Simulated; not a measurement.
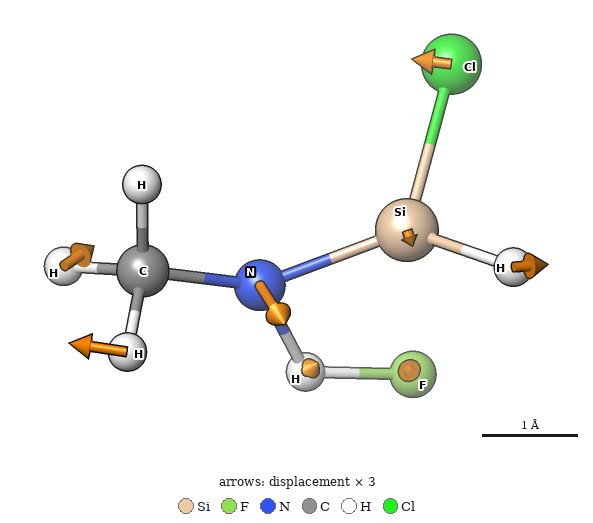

A constrained relaxation of CH$_{5}$ClFNSi. The starting structure is drawn; orange arrows show the displacements, 3 times their true length. The two geometries are superimposed by the best rigid fit.

The picture is a ball-and-stick view, seen at a tilt.

The reaction that was planned forms F2–H5 and breaks Si1–F2, N3–H5 (atoms numbered from 1 in input order).

Level of theory: RKS PBE0-D4/def2-SVP.

The input:
```yaml
crystal:
  periodic: [false, false, false]
  atoms:
    - {symbol: Si, position_ang: [1.363100, -0.126500, 0.016600]}
    - {symbol: F, position_ang: [1.057300, -0.905300, -1.800000]}
    - {symbol: N, position_ang: [-0.272900, -0.018900, -0.197100]}
    - {symbol: C, position_ang: [-1.455200, 0.285300, 0.560000]}
    - {symbol: H, position_ang: [-0.036900, -0.626300, -1.366100]}
    - {symbol: H, position_ang: [2.149500, -1.206400, 0.576500]}
    - {symbol: Cl, position_ang: [2.534300, 1.500700, -0.055800]}
    - {symbol: H, position_ang: [-1.223800, 0.808500, 1.489300]}
    - {symbol: H, position_ang: [-1.999200, -0.630700, 0.810700]}
    - {symbol: H, position_ang: [-2.116100, 0.919700, -0.034100]}
basis:
  gaussian: {orbitals: def2-SVP}
hamiltonian: {xc: pbe0, dispersion: d4}
relax: {f_tol: 0.08, max_steps: 120, escape_saddle: false, constraints: [{distance: [1, 4]}, {distance: [0, 1]}, {distance: [2, 4]}]}
```

> Which element moves most?

Nitrogen: up to 0.29 Å, against 0.21 Å for hydrogen.

> What happened in the run?

The atom that moves furthest after the best rigid fit is N3 (0.29 Å). Largest moves by element: N 0.29 Å, H 0.21 Å, Cl 0.15 Å, F 0.11 Å, Si 0.06 Å, C 0.01 Å. Some distances before and after: Si1–Cl7 2.006 → 2.051 Å, Si1–H6 1.448 → 1.477 Å, Si1–N3 1.653 → 1.635 Å, C4–H10 1.092 → 1.107 Å. Bond angles that change, for instance: Si1–N3–H5 84.8° → 79.9°, Si1–N3–C4 139.5° → 142.9°, N3–Si1–H6 129.5° → 126.4°. The optimiser took 7 steps.

The PBE0-D4/def2-SVP run behind this (10 atoms in its input) took 15 s (wall time) on 4 threads (processor not recorded). The program was a development build.
